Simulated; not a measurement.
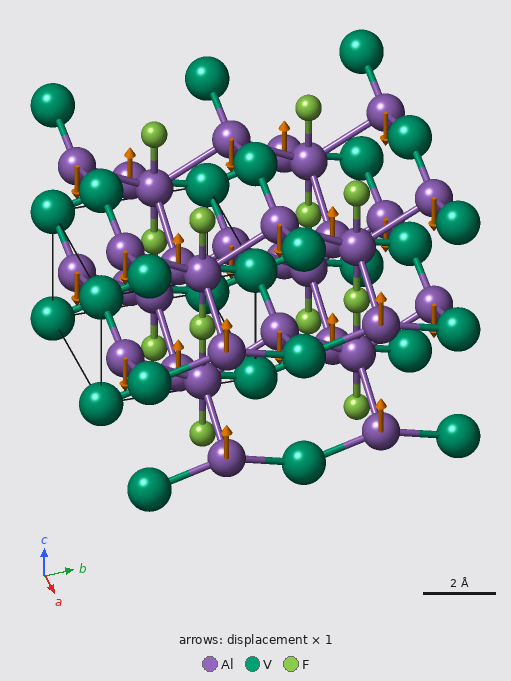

This is a relaxation of crystalline Al₃VF (a generated structure, set up in P-4m2) (coarse preliminary run). The starting structure is drawn; orange arrows show the displacements (the part carried along by the change of the cell is left out), at their true length.

Style: ball-and-stick. Shown: the cell of the calculation, repeated 2 × 2 × 2 with one cell outlined, from a free direction.

Theory: DFT PBE, scalar-relativistic, plane waves, PAW. (plane-wave cutoff 420 eV; k-point mesh 4 × 4 × 6; occupations gaussian; smearing width 0.1 eV; collinear spin; cell and atoms relaxed; force threshold 0.04 eV/Å; at most 70 steps)

> Which element moves most?

Aluminium: up to 1.11 Å, against 0.00 Å for vanadium.

> What did the optimiser do to the structure, and how much energy did it gain?

The energy falls by 569 meV per atom in 10 accepted moves (12 points after the start). The largest force component goes from 1.2 to under 0.0001 eV/Å. Pressure: 28.43 GPa at the start and 0.05 GPa at the end. At 2 points the geometry stayed and the basis and grid were re-selected for the new cell (energy shift of 27.0 meV per atom at most each time). The largest moves relative to the cell, 1.11 Å, are those of Al atoms. V and F stay in place. The volume changes by +24.3 %, with a = b 4.502 → 5.156 Å (+14.5 %), c 3.565 → 3.381 Å (−5.2 %). Some distances before and after: Al–V 2.332 → 3.083 Å, Al–F 1.783 → 1.690 Å, Al–Al 2.539 → 2.578 Å. Bonds break: Al–V (2.33 → 3.08 Å). Bond angles that change, for instance: Al–Al–Al 124.9° → 180.0°, Al–Al–F 62.4° → 90.0°, Al–Al–F 117.6° → 90.0°. The space group (tolerance 0.01 Å) goes from P-4m2 (No. 115) to P4/mmm (No. 123). The program noted that the starting moments weren't kept. The run may lie on a higher electronic state than the lowest, so the end point isn't shown to be the ground-state structure. The run took 3.2 min on 1 thread of Arm Neoverse V2 (shared host), peak memory 0.4 GiB.
